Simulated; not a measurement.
# The crystal structure of HfTe₂

HfTe₂, tetragonal, space group I4₁/acd (No. 142), with a = 7.002 Å and c = 14.011 Å. The picture shows the structure after relaxing cell and atoms with PBEsol.

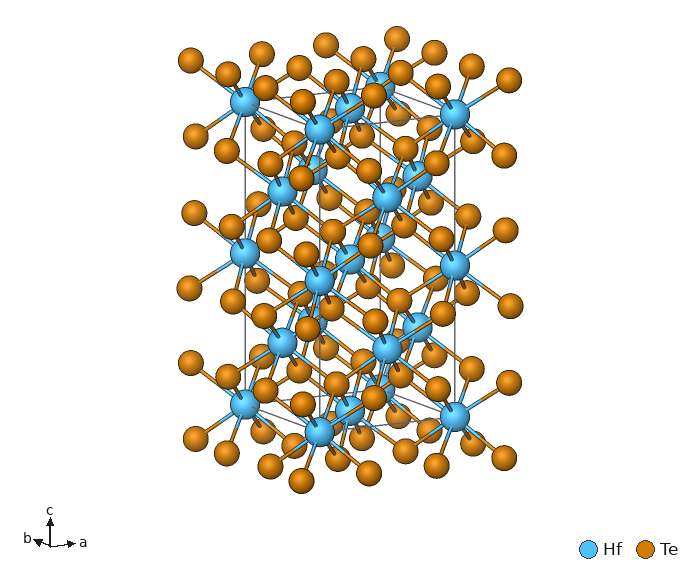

Thin lines mark the conventional cell. Atoms beyond the cell are drawn where they complete the neighbours of those inside.

Around each Hf lie eight Te, at the corners of a distorted cube, four at 2.94 Å and four at 3.13 Å. The HfTe₈ cubes share edges with one another. Each Te is bound to four Hf. The bonds link all atoms into one three-dimensional net.

With 8 formula units in a cell of 686.9 Å³ the density is 8.39 g/cm³. This arrangement was built for the calculation; it isn't taken from a measured crystal.

Run time: 2.2 min on 4 threads of Arm Neoverse V1, shared host (cell relaxation, PBEsol, HfTe2, 12 atoms, k-mesh 6×6×6, cutoff 420 eV).
